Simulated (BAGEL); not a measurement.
**P2H4 (diphosphine): HF/aug-cc-pVDZ (density fitting with qzvpp-jkfit)**

What is the electronic atomisation energy of P2H4 (diphosphine) at HF/aug-cc-pVDZ (density fitting with qzvpp-jkfit)? 

Program for the calculation: BAGEL 1.2.2.

12 further runs of the same task are left out: 12 set aside as unsound or not needed.

### 1 The structure to begin with

P2H4: 6 atoms, total charge 0, spin state singlet. As SMILES, `PP`. The shape is that of a PBE0-D4/def2-TZVP optimisation. This is one conformer, not always the lowest.

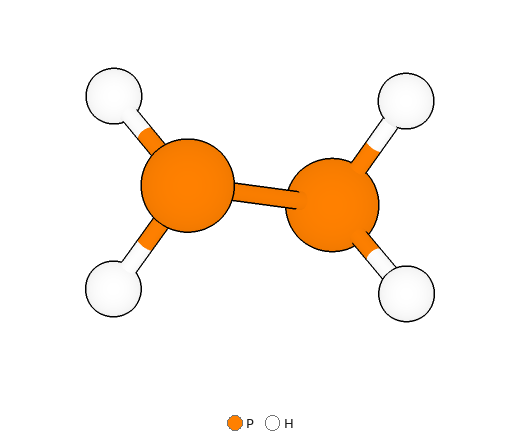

The structure, seen from a chosen angle (phosphorus orange, hydrogen white).

### 2 The energy at HF/aug-cc-pVDZ (density fitting with qzvpp-jkfit)

input.json reads:

```json
{ "bagel": [

{
  "title": "molecule",
  "basis": "aug-cc-pvdz.json",
  "df_basis": "qzvpp-jkfit",
  "angstrom": true,
  "geometry": [
    { "atom": "P", "xyz": [       0.365100,      -1.048800,      -0.082300 ] },
    { "atom": "P", "xyz": [      -0.365200,       1.049100,       0.078100 ] },
    { "atom": "H", "xyz": [      -0.497000,      -1.521600,       0.945000 ] },
    { "atom": "H", "xyz": [      -0.572100,      -1.392900,      -1.094900 ] },
    { "atom": "H", "xyz": [       0.502800,       1.524600,      -0.942900 ] },
    { "atom": "H", "xyz": [       0.566400,       1.389600,       1.097000 ] }
  ]
},

{
  "title": "hf"
},

{
  "title": "print",
  "file": "orbitals.molden",
  "orbitals": true
}

]}
```

The basis set aug-cc-pVDZ is read from a file made from the Basis Set Exchange's data (not shown).

Launch:

```bash
$ BAGEL_NUM_THREADS=1 BAGEL input.json > input.out
```

The program printed:

```text
* using 1 threads per process

  ===============================================================
  ===============================================================

  *** Geometry ***

  { "atom" : "P", "xyz" : [      0.689939,     -1.981945,     -0.155524 ] },
  { "atom" : "P", "xyz" : [     -0.690128,      1.982512,      0.147588 ] },
  { "atom" : "H", "xyz" : [     -0.939194,     -2.875407,      1.785791 ] },
  { "atom" : "H", "xyz" : [     -1.081112,     -2.632200,     -2.069061 ] },
  { "atom" : "H", "xyz" : [      0.950154,      2.881076,     -1.781823 ] },
  { "atom" : "H", "xyz" : [      1.070341,      2.625963,      2.073030 ] },

  Number of auxiliary basis functions:      328

  Since a DF basis is specified, we compute 2- and 3-index integrals:
    o Being stored without compression. Storage requirement is 0.021 GB

  Number of basis functions:       90
  Number of electrons      :       34

    * METHOD: MOLECULE                             0.19

  *** RHF ***

  === Nuclear Repulsion ===
    88.6190539331

      * DIIS with orbital gradients will be used.

  === RHF iteration (aug-cc-pvdz.json) ===
      0       -683.75521241          0.00834505           0.07
      1       -683.79098143          0.00274050           0.06
      2       -683.79612378          0.00085303           0.04
      3       -683.79654711          0.00019269           0.04
      4       -683.79658112          0.00003692           0.04
      5       -683.79658240          0.00000572           0.04
      6       -683.79658243          0.00000183           0.05
      7       -683.79658243          0.00000034           0.04
      8       -683.79658243          0.00000007           0.04
      9       -683.79658243          0.00000002           0.04
     10       -683.79658243          0.00000001           0.04
    * SCF iteration converged.

    * Permanent dipole moment:
           (   -0.000077,     0.000050,    -0.001309) a.u.

    * METHOD: HF                                   0.67

    * METHOD: PRINT                                0.02

  ===============================================================
```

Run time: 1.2 s. Hardware: 1 thread of Intel Xeon Platinum 8259CL at 2.50GHz (Skylake/Cascade Lake), shared host.

### 3 The H atom

hf.json reads:

```json
{ "bagel": [

{
  "title": "molecule",
  "basis": "aug-cc-pvdz.json",
  "df_basis": "qzvpp-jkfit",
  "angstrom": true,
  "geometry": [
    { "atom": "H", "xyz": [    0.000000,    0.000000,    0.000000 ] }
  ]
},
{
  "title": "uhf",
  "nopen": 1
},
{
  "title": "print",
  "file": "orbitals.molden",
  "orbitals": true
}

]}
```

The basis set aug-cc-pVDZ is read from a file made from the Basis Set Exchange's data (not shown).

Run the same way, it converges to -0.49933 Eh (log not shown).

### 4 The P atom at the same level

job.json reads:

```json
{ "bagel" : [

{
  "title" : "molecule",
  "basis" : "aug-cc-pvdz.json",
  "df_basis" : "qzvpp-jkfit",
  "angstrom" : true,
  "geometry" : [
    { "atom" : "P", "xyz" : [       0.000000,       0.000000,       0.000000 ] }
  ]
},

{
  "title" : "uhf",
  "nopen" : 3
},

{
  "title" : "print",
  "file" : "orbitals.molden",
  "orbitals" : true
}

]}
```

The basis set aug-cc-pVDZ is read from a file made from the Basis Set Exchange's data (not shown).

Launch:

```bash
$ BAGEL_NUM_THREADS=1 BAGEL job.json > job.out
```

The program printed:

```text
* using 1 threads per process

  ===============================================================
  ===============================================================

  *** Geometry ***

  { "atom" : "P", "xyz" : [      0.000000,      0.000000,      0.000000 ] },

  Number of auxiliary basis functions:      128

  Since a DF basis is specified, we compute 2- and 3-index integrals:
    o Being stored without compression. Storage requirement is 0.001 GB

  Number of basis functions:       27
  Number of electrons      :       15

    * METHOD: MOLECULE                             0.04

  *** Open-shell HF ***

  === Nuclear Repulsion ===
     0.0000000000

      * DIIS with orbital gradients will be used.

  === UHF iteration (aug-cc-pvdz.json) ===
      0       -340.68316721          0.01140370           0.00
      1       -340.70787636          0.00308611           0.00
      2       -340.70966885          0.00108037           0.01
      3       -340.70998654          0.00010569           0.01
      4       -340.70999470          0.00001624           0.00
      5       -340.70999536          0.00000282           0.00
      6       -340.70999537          0.00000019           0.00
      7       -340.70999537          0.00000004           0.00
      8       -340.70999537          0.00000000           0.00
    * SCF iteration converged.

    * S^2 (UHF) is 3.7505

    * Permanent dipole moment:
           (    0.000000,     0.000000,    -0.000000) a.u.

    * METHOD: UHF                                  0.09

    * METHOD: PRINT                                0.00

  ===============================================================
```

Wall time 0.42 s (1 thread of Intel Xeon Platinum 8259CL at 2.50GHz (Skylake/Cascade Lake), shared host).

### 5 What came out

At HF/aug-cc-pVDZ (density fitting with qzvpp-jkfit):

| quantity | value |
| --- | --- |
| molecule: total energy | -683.79658 Eh |
| molecule: dipole moment | 0.00 D |
| molecule: HOMO energy | -9.28 eV |
| molecule: LUMO energy | 0.96 eV |
| molecule: HOMO–LUMO gap | 10.24 eV |
| H atom: total energy | -0.49933 Eh |
| H atom: dipole moment | 0.00 D |
| H atom: ⟨S²⟩ | 0.750 |
| P atom: total energy | -340.71000 Eh |
| P atom: dipole moment | 0.00 D |
| P atom: ⟨S²⟩ | 3.751 |
| electronic atomisation energy | 10.320 eV |

What this shows: Taking the molecule apart into free atoms costs 10.32 eV (996 kJ/mol), before zero-point energy and without spin-orbit coupling. Hartree–Fock lacks the correlation of the bonding pairs, which as a rule makes this value much too low; in minimal bases other errors can mask that.
